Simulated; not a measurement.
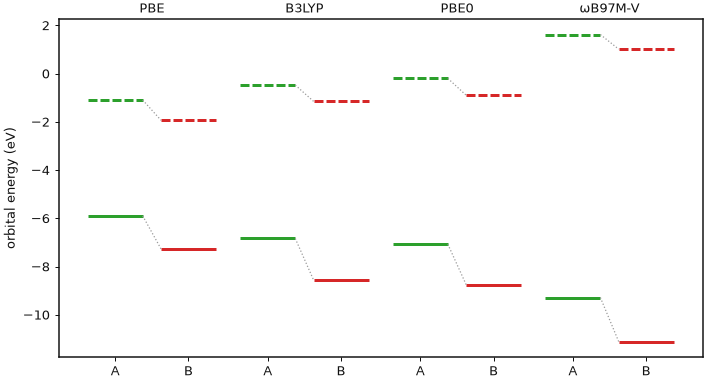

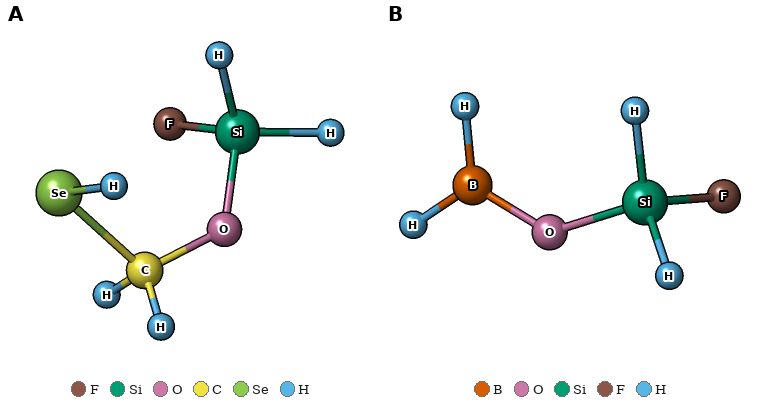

One change: A, CH₅FOSeSi (SMILES F[SiH2]OC[SeH]), becomes B, BSiH₄OF (SMILES BO[SiH2]F). CH₃Se (bound through C) on O is replaced by BH₂. HOMO (solid) and LUMO (dashed) computed in def2-TZVPP at PBE0-D4/def2-TZVP geometries, both minima by their frequencies, gas phase. Empty levels above zero depend strongly on the basis.

**What does the change do to HOMO and LUMO?**

PBE: the HOMO falls by 1.37 eV, the LUMO falls by 0.84 eV, and the separation goes from 4.80 to 5.33 eV. B3LYP: the HOMO falls by 1.72 eV, the LUMO falls by 0.68 eV, and the separation goes from 6.36 to 7.41 eV. PBE0: the HOMO falls by 1.68 eV, the LUMO falls by 0.70 eV, and the separation goes from 6.87 to 7.85 eV. ωB97M-V: the HOMO falls by 1.83 eV, the LUMO falls by 0.61 eV, and the separation goes from 10.90 to 12.13 eV.

**Do the functionals agree on the effect?**

They agree on the direction for both levels; the HOMO shift lies between −1.83 and −1.37 eV and the LUMO shift between −0.84 and −0.61 eV, while the separations themselves differ by up to 6.8 eV between functionals.

Known limits of this run: one conformer of each flexible molecule.
